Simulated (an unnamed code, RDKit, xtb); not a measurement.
**C3H9GeNSi: ranking a sample of isomers**

Which of a sample of isomers of C3H9GeNSi is the most stable in the gas at 298.15 K, and what are its properties? The sample is small against all isomers, and the most stable one of this formula need not be in it.

The funnel: GFN2-xTB relaxations, single points with a density functional, relaxations at PBE-D3(BJ)/def2-SVP, harmonic vibrations (at GFN2-xTB), and a last energy at a higher level. All values are calculated.

### Step 1. Drawing up candidates

Isomers were taken from a list of plausible structures; this is a sample, not all of them. That gives 14 candidates.

```tsv
label	SMILES	spin
c130	C=[C]1C[N]([SiH3])[GeH2]1	singlet
c159	CC#[C][GeH2][SiH2]N	singlet
c201	[GeH3][NH][Si@@H]1C=CC1	singlet
c339	CN[SiH2]C#[C][GeH3]	singlet
c343	C#C[CH2][GeH2][NH][SiH3]	singlet
c366	[SiH3][N]([GeH3])C1=CC1	singlet
c592	N#CC[C@@H]([SiH3])[GeH3]	singlet
c631	C[NH][GeH2][C]#C[SiH3]	singlet
c698	C[SiH2][CH2][GeH2][C]#N	singlet
c787	CC#C[SiH2][NH][GeH3]	singlet
c815	N#CC[SiH2][CH2][GeH3]	singlet
c851	C=[N][GeH2]/[CH]=C/[SiH3]	singlet
c902	CC#C[Si@H](N)[GeH3]	singlet
c984	N=C/C=[C](/[SiH3])[GeH3]	singlet
```

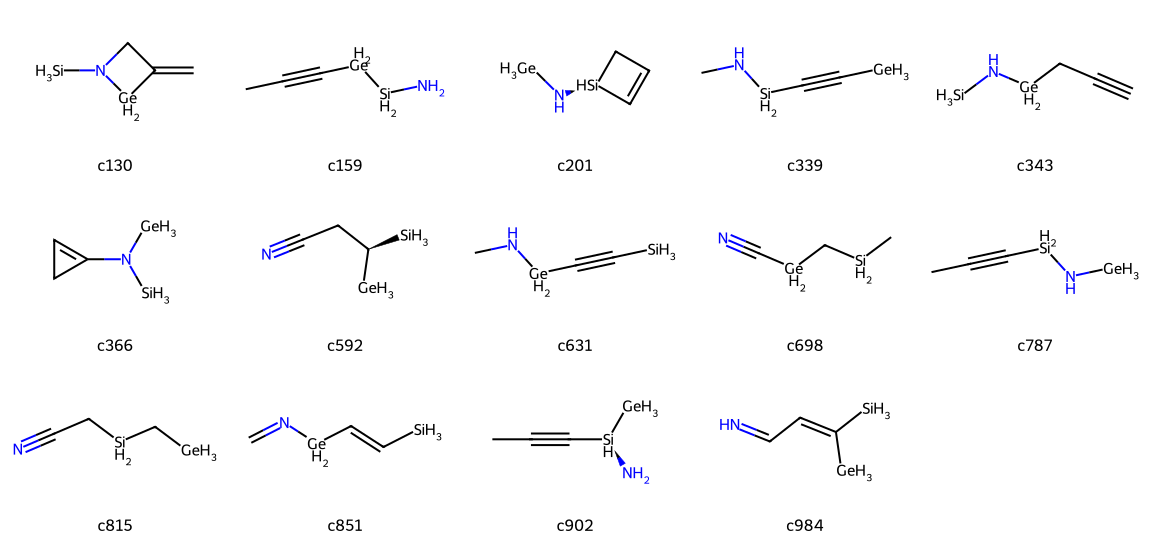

Structural formulas of the candidates.

Candidates are built by distance geometry, with a force field where one applies, in up to four conformers (letters a to d).

### Step 2. Cheap relaxation of all starts

All 34 starts are relaxed the same way. One of them, c984b (taken from a list of plausible isomers, embedded by distance geometry and UFF), in full:

Contents of start.xyz:

```xyz
15
c984b
C     -1.192536    -2.239923    -0.424043
C     -1.441183    -1.609370     0.918033
C     -0.769298    -0.634995     1.534365
Ge     0.776958     0.291855     0.765653
N     -0.207858    -1.835822    -1.175947
Si    -1.341567    -0.055949     3.203363
H     -0.040911    -2.284820    -2.109359
H     -1.827604    -3.029186    -0.698269
H     -2.260392    -2.063778     1.455522
H     -2.727604     0.455781     3.086041
H     -1.263160    -1.203038     4.144843
H     -0.436463     1.003198     3.631766
H      1.922013    -0.752348     0.542486
H      1.283258     1.354473     1.783798
H      0.348365     0.948525    -0.591166
```

Launch:

```bash
$ xtb start.xyz --gfn 2 --opt
```

Log, shortened:

```text
* xtb version 6.7.1
[...]
          :  # basis functions                  45          :
[...]
          :  # electrons                        34          :
[...]
          :  Hamiltonian                  GFN2-xTB          :
[...]
          :  net charge                          0          :
          :  unpaired electrons                  0          :
[...]
   *** convergence criteria satisfied after 14 iterations ***
[...]
   *** GEOMETRY OPTIMIZATION CONVERGED AFTER 9 ITERATIONS ***
[...]
   *** convergence criteria satisfied after 3 iterations ***
[...]
         ::                     SUMMARY                     ::
         :::::::::::::::::::::::::::::::::::::::::::::::::::::
         :: total energy             -17.516371916060 Eh    ::
         :: gradient norm              0.000594807813 Eh/a0 ::
         :: HOMO-LUMO gap              2.578977830406 eV    ::
         ::.................................................::
         :: SCC energy               -17.747884368810 Eh    ::
         :: -> isotropic ES            0.016900206470 Eh    ::
         :: -> anisotropic ES          0.005821079260 Eh    ::
         :: -> anisotropic XC          0.015021287131 Eh    ::
         :: -> dispersion             -0.012070957692 Eh    ::
         :: repulsion energy           0.231512452750 Eh    ::
         :: add. restraining           0.000000000000 Eh    ::
         :: total charge               0.000000000000 e     ::
         :::::::::::::::::::::::::::::::::::::::::::::::::::::
[...]
        17        2.0000           -0.3826181             -10.4116 (HOMO)
        18                         -0.2878424              -7.8326 (LUMO)
[...]
     #   Z          covCN         q      C6AA      α(0)
     1   6          2.828     0.093    25.928     8.344
     2   6          2.960    -0.045    29.118     8.851
     3   6          2.757    -0.128    31.239     9.153
     4  32          4.041     0.098   169.637    23.371
     5   7          2.067    -0.250    27.245     7.743
     6  14          3.684     0.450    98.494    19.013
     7   1          0.860     0.151     1.393     1.849
     8   1          0.924     0.010     2.894     2.660
     9   1          0.925     0.014     2.821     2.627
    10   1          0.917    -0.098     5.481     3.661
    11   1          0.917    -0.098     5.498     3.667
    12   1          0.919    -0.088     5.164     3.554
    13   1          0.940    -0.015     3.333     2.854
    14   1          0.931    -0.078     4.860     3.447
[...]
     #   Z sym  total        # sym  WBO       # sym  WBO       # sym  WBO
 ---------------------------------------------------------------------------
     1   6      3.964 --     5      1.826     2      1.141     8      0.950
     2   6      3.990 --     3      1.810     1      1.141     9      0.967
     3   6      3.915 --     2      1.810     6      0.893     4      0.851
                             5      0.123
     4  32      3.705 --    14      0.854     3      0.851    15      0.844
                            13      0.844     5      0.282
     5   7      3.267 --     1      1.826     7      0.951     4      0.282
                             3      0.123
     6  14      3.613 --    12      0.894    11      0.893    10      0.893
                             3      0.893
     7   1      0.977 --     5      0.951
     8   1      1.000 --     1      0.950
     9   1      1.000 --     2      0.967
[...]
molecular dipole:
                 x           y           z       tot (Debye)
 q only:       -0.315      -0.217       0.104
   full:       -0.792      -0.863      -0.226       3.031
molecular quadrupole (traceless):
[...]
          | TOTAL ENERGY              -17.516371916060 Eh   |
          | GRADIENT NORM               0.000594807813 Eh/α |
          | HOMO-LUMO GAP               2.578977830406 eV   |
           -------------------------------------------------
[...]
```

### Step 3. Distinct minima at GFN2-xTB

34 of the 34 relaxations converged; 2 ended on a minimum already found. 32 distinct structures remain, the lowest 22 here:

```tsv
label	start	SMILES after	spin	energy (kcal/mol)
c130a	drawn	C=[C]1C[N]([SiH3])[GeH2]1	singlet	0.0
c787b	drawn	CC#C[SiH2][NH][GeH3]	singlet	3.7
c787a	drawn	CC#C[SiH2][NH][GeH3]	singlet	3.8
c201b	drawn	[GeH3][NH][Si@@H]1C=CC1	singlet	8.4
c201c	drawn	[GeH3][NH][Si@@H]1C=CC1	singlet	8.6
c159b	drawn	CC#[C][GeH2][SiH2]N	singlet	9.6
c159a	drawn	CC#[C][GeH2][SiH2]N	singlet	9.6
c201a	drawn	[GeH3][NH][Si@@H]1C=CC1	singlet	9.7
c902a	drawn	CC#C[Si@H](N)[GeH3]	singlet	9.9
c343a	drawn	C#C[CH2][GeH2][NH][SiH3]	singlet	9.9
c343d	drawn	C#C[CH2][GeH2][NH][SiH3]	singlet	10.1
c343b	drawn	C#C[CH2][GeH2][NH][SiH3]	singlet	10.4
c343c	drawn	C#C[CH2][GeH2][NH][SiH3]	singlet	11.0
c815d	drawn	N#CC[SiH2][CH2][GeH3]	singlet	12.7
c592a	drawn	N#CC[C@@H]([SiH3])[GeH3]	singlet	13.1
c815a	drawn	N#CC[SiH2][CH2][GeH3]	singlet	13.2
c592b	drawn	N#CC[C@@H]([SiH3])[GeH3]	singlet	13.2
c592c	drawn	N#CC[C@@H]([SiH3])[GeH3]	singlet	13.3
c815b	drawn	N#CC[SiH2][CH2][GeH3]	singlet	13.6
c815c	drawn	N#CC[SiH2][CH2][GeH3]	singlet	13.7
c366a	drawn	[SiH3][N]([GeH3])C1=CC1	singlet	15.5
c366b	drawn	[SiH3][N]([GeH3])C1=CC1	singlet	15.7
```

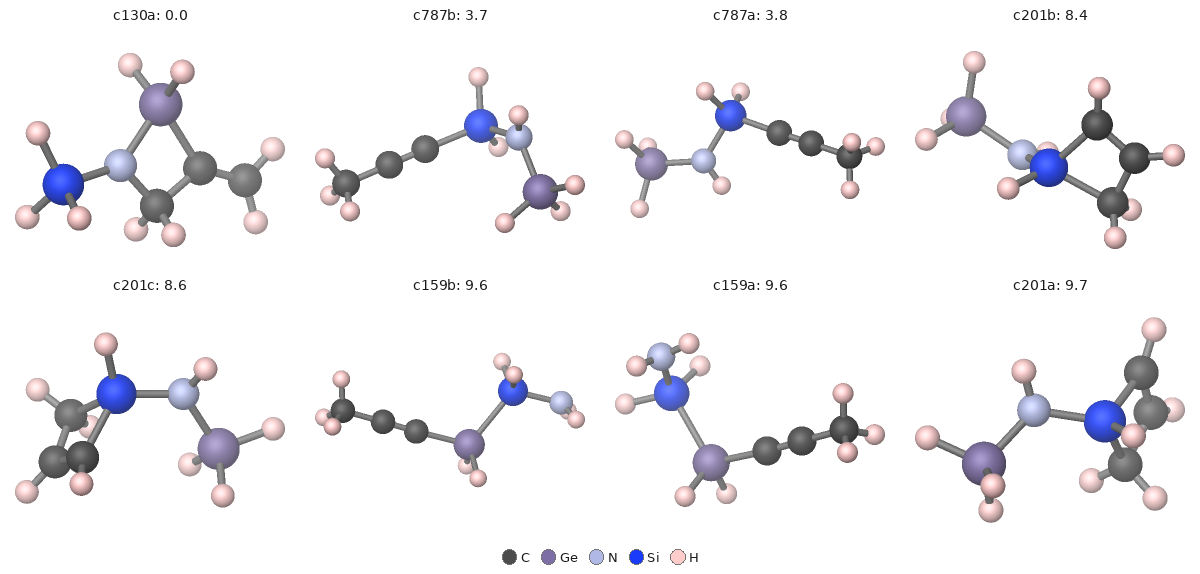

The 8 lowest minima that did not fall apart, with their GFN2-xTB energies in kcal/mol.

### Step 4. Single points on the low minima

A choice of the minima (the low ones first, few conformers of a pattern, up to a cap) and the lowest that fell apart get a single point at r2SCAN-D4/def2-SVP on the tight-binding geometry, and one at HF/STO-3G for comparison. The lowest singlets are also tried as triplets at the same geometry (label ending in t). Within 30 kcal/mol but not screened, among others: c201a, c343b, c343c, c592c, c815b, c815c, c339a, c698c, c698a, c698b and 4 more. The first, c130a:

Contents of input.yaml:

```yaml
crystal:
  periodic: [false, false, false]
  atoms:
    - symbol: C
      position_ang: [-0.670260, -2.148687, -1.324826]
    - symbol: C
      position_ang: [-0.585157, -1.353377, -0.277115]
    - symbol: C
      position_ang: [-0.994405, -1.602815, 1.152416]
    - symbol: Ge
      position_ang: [0.041770, 0.445863, 0.209155]
    - symbol: N
      position_ang: [-0.601791, -0.326290, 1.759729]
    - symbol: Si
      position_ang: [-0.764703, -0.025888, 3.443430]
    - symbol: H
      position_ang: [-0.329957, -1.841745, -2.300178]
    - symbol: H
      position_ang: [-1.084101, -3.144222, -1.249897]
    - symbol: H
      position_ang: [-0.465980, -2.452559, 1.598575]
    - symbol: H
      position_ang: [-2.069042, -1.790244, 1.255169]
    - symbol: H
      position_ang: [-2.171391, -0.199502, 3.834637]
    - symbol: H
      position_ang: [-0.305056, 1.347950, 3.633385]
    - symbol: H
      position_ang: [0.051153, -0.983252, 4.207089]
    - symbol: H
      position_ang: [1.522077, 0.794806, 0.249104]
    - symbol: H
      position_ang: [-0.710512, 1.699682, -0.210007]
basis:
  gaussian:
    orbitals: def2-SVP
hamiltonian:
  xc: r2scan
  dispersion: d4
scf:
  lower_state_search: off
```

Launch:

```bash
$ dft run input.yaml --threads 4 --pin off --max-ram 7830MiB --events-out events.jsonl --progress --plain --runs-dir runs
```

Log, shortened:

```text
Warning: RAYON_NUM_THREADS=4 ignored (pool sized by the plan → 4); use --threads N
Functional definition: r2SCAN
  name "r2SCAN"
[...]
1715 factors; their error is unknown
[...]
mean field -69125.59422040 eV, -2540.3187325890 hartree, gradient 8.0e-6 eV, S^2 0.000000; 0 other end points of the search recorded, 0 dependent functions left out
reference -69125.59423350 eV, -2540.3187330705 hartree; 40, 40 occupied and 111, 111 virtual orbitals, 1715 factors
Total energy: -69125.69781884 eV, -2540.3225397615 hartree
Checks for a lower state left out: stability, starts, cluster_reference, orbital_swaps, neighbouring_geometries, increment
```

It took 2.3 s on 4 threads of Arm Neoverse V1, shared host; peak memory 0.22 GiB.

Relative energies in kcal/mol, each column from its lowest structure that stays in one piece:

```tsv
label	SMILES	spin	GFN2-xTB	HF/STO-3G	r2SCAN-D4/def2-SVP
c201c	[GeH3][NH][Si@@H]1C=CC1	singlet	8.6	19.1	0.0
c815a	N#CC[SiH2][CH2][GeH3]	singlet	13.2	0.0	0.1
c201b	[GeH3][NH][Si@@H]1C=CC1	singlet	8.4	19.3	1.1
c815d	N#CC[SiH2][CH2][GeH3]	singlet	12.7	3.5	2.4
c902a	CC#C[Si@H](N)[GeH3]	singlet	9.9	30.7	9.2
c787b	CC#C[SiH2][NH][GeH3]	singlet	3.7	25.5	9.7
c787a	CC#C[SiH2][NH][GeH3]	singlet	3.8	26.5	10.7
c592b	N#CC[C@@H]([SiH3])[GeH3]	singlet	13.2	15.2	14.4
c592a	N#CC[C@@H]([SiH3])[GeH3]	singlet	13.1	15.3	14.5
c159a	CC#[C][GeH2][SiH2]N	singlet	9.6	31.5	15.3
c159b	CC#[C][GeH2][SiH2]N	singlet	9.6	31.8	15.7
c130a	C=[C]1C[N]([SiH3])[GeH2]1	singlet	0.0	31.0	16.6
c343d	C#C[CH2][GeH2][NH][SiH3]	singlet	10.1	43.5	23.9
c343a	C#C[CH2][GeH2][NH][SiH3]	singlet	9.9	43.6	24.1
c366a	[SiH3][N]([GeH3])C1=CC1	singlet	15.5	62.2	40.4
c366b	[SiH3][N]([GeH3])C1=CC1	singlet	15.7	62.1	40.7
c201ct	[GeH3][NH][Si@@H]1C=CC1	triplet	–	–	94.9
c815at	N#CC[SiH2][CH2][GeH3]	triplet	–	–	149.8
```

Measured from c201c, GFN2-xTB misplaces c366b by 34 kcal/mol against r2SCAN-D4/def2-SVP, so minima dropped on its energies alone could hide the lowest isomer.

### Step 5. Refinement at PBE-D3(BJ)/def2-SVP

6 candidates are relaxed at PBE-D3(BJ)/def2-SVP (chosen among the lowest in one piece, one conformer a pattern). The first, c201c:

Contents of input.yaml:

```yaml
crystal:
  periodic: [false, false, false]
  atoms:
    - {symbol: C, position_ang: [-1.184629, 0.725318, 1.939459]}
    - {symbol: C, position_ang: [-0.059912, 1.185291, 1.388779]}
    - {symbol: C, position_ang: [0.906385, 0.034383, 1.388180]}
    - {symbol: Ge, position_ang: [-1.586926, -2.253594, -0.432550]}
    - {symbol: N, position_ang: [-1.050905, -2.348755, 1.299199]}
    - {symbol: Si, position_ang: [-0.476851, -1.007017, 2.232102]}
    - {symbol: H, position_ang: [-2.860826, -1.472981, -0.589178]}
    - {symbol: H, position_ang: [-1.808233, -3.665379, -0.885931]}
    - {symbol: H, position_ang: [-0.499378, -1.600093, -1.216027]}
    - {symbol: H, position_ang: [-1.435379, -3.108659, 1.835085]}
    - {symbol: H, position_ang: [-0.275814, -1.506197, 3.593261]}
    - {symbol: H, position_ang: [-2.097918, 1.275983, 2.105059]}
    - {symbol: H, position_ang: [0.158126, 2.173056, 1.008143]}
    - {symbol: H, position_ang: [1.812633, 0.237408, 1.956514]}
    - {symbol: H, position_ang: [1.205845, -0.269669, 0.385391]}
basis:
  gaussian: {orbitals: def2-SVP}
relax: {f_tol: 0.006}
hamiltonian: {xc: {name: PBE}, dispersion: d3bj}
scf: {lower_state_search: "off"}
```

Launch:

```bash
$ dft run input.yaml --threads 4 --pin off --max-ram 7830MiB --events-out events.jsonl --progress --plain --runs-dir runs
```

Log, shortened:

```text
Warning: RAYON_NUM_THREADS=4 ignored (pool sized by the plan → 4); use --threads N
[...]
Functional definition: PBE
  name "PBE"
[...]
1715 factors; their error is unknown
[...]
mean field -69110.85310572 eV, -2539.7770066166 hartree, gradient 3.3e-6 eV, S^2 0.000000; 0 other end points of the search recorded, 0 dependent functions left out
[...]
reference -69110.85314881 eV, -2539.7770081999 hartree; 40, 40 occupied and 111, 111 virtual orbitals, 1715 factors
relax step   1: F+E_penalty+E_count = -69111.24951062 eV  Δ(F+E_penalty+E_count) = +0.000e0 eV  max|allowed force component| = 1.346e0 eV/Å  Δτ_max = 0.0000 Å  (20 SCF iters, accepted)
[...]
relax step   9: F+E_penalty+E_count = -69111.52859501 eV  Δ(F+E_penalty+E_count) = -8.087e-4 eV  max|allowed force component| = 3.001e-2 eV/Å  Δτ_max = 0.0333 Å  (21 SCF iters, accepted)
[...]
Atom 6 at    -3.298614    -2.491698    -0.605291 Å, force     0.001424    -0.000025     0.000490 eV/Å
Atom 7 at    -1.072446    -3.562604    -1.149976 Å, force    -0.000183     0.000649     0.000718 eV/Å
Atom 8 at    -1.276523    -1.020832    -1.088056 Å, force    -0.000291    -0.001012     0.000865 eV/Å
Atom 9 at    -1.440167    -3.110599     1.881621 Å, force     0.000008     0.001622    -0.000096 eV/Å
Atom 10 at    -0.437927    -1.321872     3.595539 Å, force    -0.000028     0.000056    -0.000110 eV/Å
Atom 11 at    -1.991236     1.511816     1.917806 Å, force     0.000189     0.000317    -0.000117 eV/Å
Atom 12 at     0.501815     2.228842     1.234821 Å, force    -0.000568     0.000921     0.000046 eV/Å
Atom 13 at     1.951388     0.027942     2.054019 Å, force     0.000337    -0.000084     0.000178 eV/Å
Atom 14 at     1.319364    -0.348262     0.415734 Å, force     0.000080    -0.000176    -0.000290 eV/Å
Dipole moment:    -0.012068    -0.130075    -0.050078 e Å
Checks for a lower state left out: stability, starts, cluster_reference, orbital_swaps, neighbouring_geometries, increment
```

Run time: 51 s. Hardware: 4 threads of Arm Neoverse V1, shared host; peak memory 0.21 GiB.

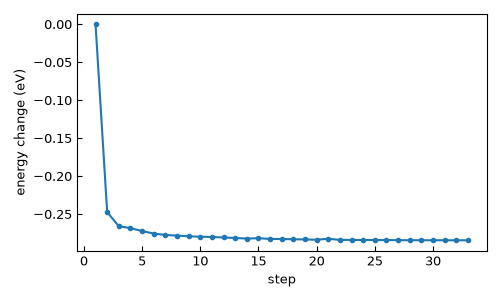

Energy along the run, all evaluated steps.

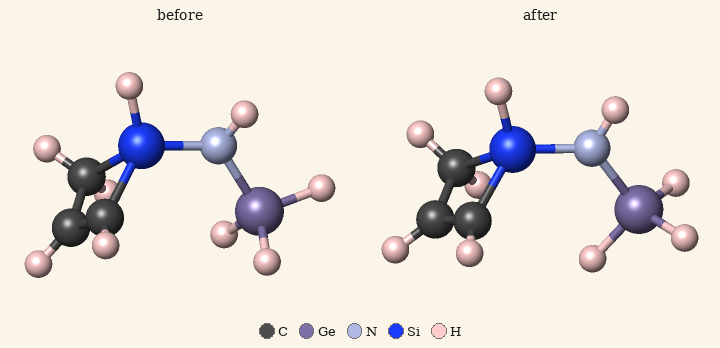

Before and after, at one scale.

After the run. Bond lengths: C1–C2 1.363 Å, C2–C3 1.522 Å, Ge4–N5 1.855 Å, C1–Si6 1.876 Å, C3–Si6 1.928 Å, N5–Si6 1.744 Å, Ge4–H7 1.555 Å, Ge4–H8 1.555 Å, Ge4–H9 1.548 Å, N5–H10 1.023 Å, Si6–H11 1.508 Å, C1–H12 1.101 Å, C2–H13 1.109 Å, C3–H14 1.111 Å, C3–H15 1.112 Å. Some angles: C1–C2–C3 109.1°, C2–C1–Si6 90.3°, C2–C3–Si6 83.8°, Ge4–N5–Si6 126.7°, C1–Si6–C3 76.4°, C1–Si6–N5 121.3°, C3–Si6–N5 121.2°, C1–C2–H13 126.7°, C3–C2–H13 124.2°, C2–C1–H12 126.6°.

### Step 6. After refinement

```tsv
label	spin	r2SCAN-D4/def2-SVP (kcal/mol)	PBE-D3(BJ)/def2-SVP, relaxed (kcal/mol)	time
c201c	singlet	0.0	0.0	51 s
c815a	singlet	0.1	1.0	24 s
c902a	singlet	9.2	10.2	21 s
c787b	singlet	9.7	13.0	26 s
c592b	singlet	14.4	14.3	22 s
c159a	singlet	15.3	16.1	54 s
```

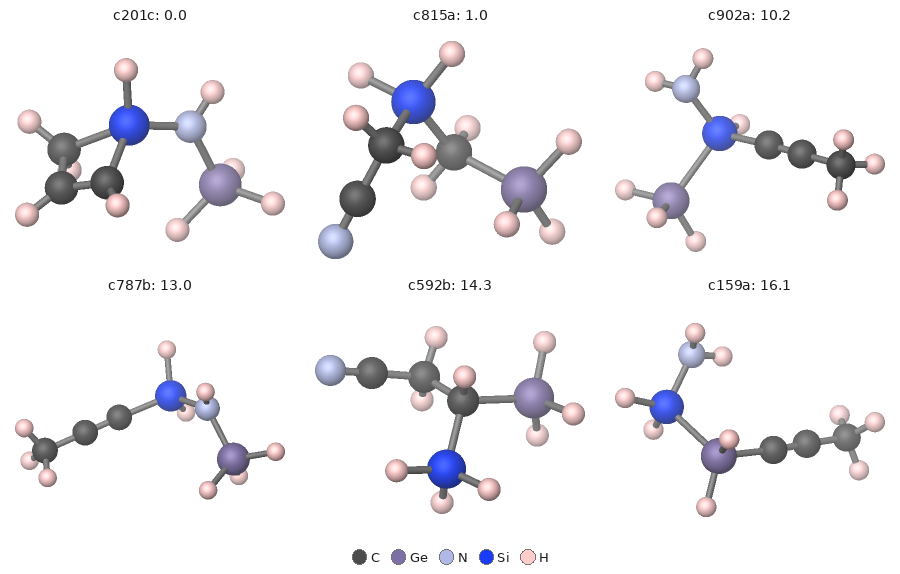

The relaxed structures, with energies at PBE-D3(BJ)/def2-SVP in kcal/mol.

### Step 7. Harmonic analysis of the finalists

The lowest few in one piece go on as finalists (c787b, c592b, c159a drop out). In this search the thermal terms come from GFN2-xTB at its own nearest minimum. The first, c201c:

Contents of start.xyz:

```xyz
15
c201c
C     -1.120084     0.845295     1.826382
C      0.143461     1.204030     1.462766
C      1.026465    -0.035601     1.441492
Ge    -1.756715    -2.350384    -0.457229
N     -1.262882    -2.267816     1.328906
Si    -0.539682    -0.909162     2.148953
H     -3.298614    -2.491698    -0.605291
H     -1.072446    -3.562604    -1.149976
H     -1.276523    -1.020832    -1.088056
H     -1.440167    -3.110599     1.881621
H     -0.437927    -1.321872     3.595539
H     -1.991236     1.511816     1.917806
H      0.501815     2.228842     1.234821
H      1.951388     0.027942     2.054019
H      1.319364    -0.348262     0.415734
```

Launch:

```bash
$ xtb start.xyz --gfn 2 --ohess tight
```

Log, shortened:

```text
* xtb version 6.7.1
[...]
          :  # basis functions                  45          :
[...]
          :  # electrons                        34          :
[...]
          :  Hamiltonian                  GFN2-xTB          :
[...]
          :  net charge                          0          :
          :  unpaired electrons                  0          :
[...]
   *** convergence criteria satisfied after 14 iterations ***
[...]
   *** GEOMETRY OPTIMIZATION CONVERGED AFTER 20 ITERATIONS ***
[...]
   *** convergence criteria satisfied after 3 iterations ***
[...]
         ::                     SUMMARY                     ::
         :::::::::::::::::::::::::::::::::::::::::::::::::::::
         :: total energy             -17.536685767113 Eh    ::
         :: gradient norm              0.000158503066 Eh/a0 ::
         :: HOMO-LUMO gap              4.135354896074 eV    ::
         ::.................................................::
         :: SCC energy               -17.764053811305 Eh    ::
         :: -> isotropic ES            0.026238035279 Eh    ::
         :: -> anisotropic ES          0.004525375335 Eh    ::
         :: -> anisotropic XC          0.008811632034 Eh    ::
         :: -> dispersion             -0.011274596018 Eh    ::
         :: repulsion energy           0.227368044192 Eh    ::
         :: add. restraining           0.000000000000 Eh    ::
         :: total charge              -0.000000000000 e     ::
         :::::::::::::::::::::::::::::::::::::::::::::::::::::
[...]
        17        2.0000           -0.3662962              -9.9674 (HOMO)
        18                         -0.2143248              -5.8321 (LUMO)
[...]
molecular dipole:
                 x           y           z       tot (Debye)
 q only:       -0.188      -0.464       0.269
   full:       -0.060      -0.225       0.192       0.767
molecular quadrupole (traceless):
[...]
          | TOTAL ENERGY              -17.536685767109 Eh   |
          | TOTAL ENTHALPY            -17.424028887155 Eh   |
          | TOTAL FREE ENERGY         -17.467354673442 Eh   |
          | GRADIENT NORM               0.000158476982 Eh/α |
[...]
```

### Step 8. Thermal terms of the finalists

As xtb prints them, at 298.15 K, with its own treatment of low modes:

```tsv
label	SMILES	spin	lowest mode (cm⁻¹)	zero-point (kcal/mol)	G − E (kcal/mol)
c201c	[GeH3][NH][Si@@H]1C=CC1	singlet	70i	64.8	43.5
c815a	N#CC[SiH2][CH2][GeH3]	singlet	33	62.9	40.6
c902a	CC#C[Si@H](N)[GeH3]	singlet	18i	63.8	39.8
```

c201c, c902a keep an imaginary mode, so the thermal terms were not taken at a true minimum.

(Part 1 of 2 ends here.)
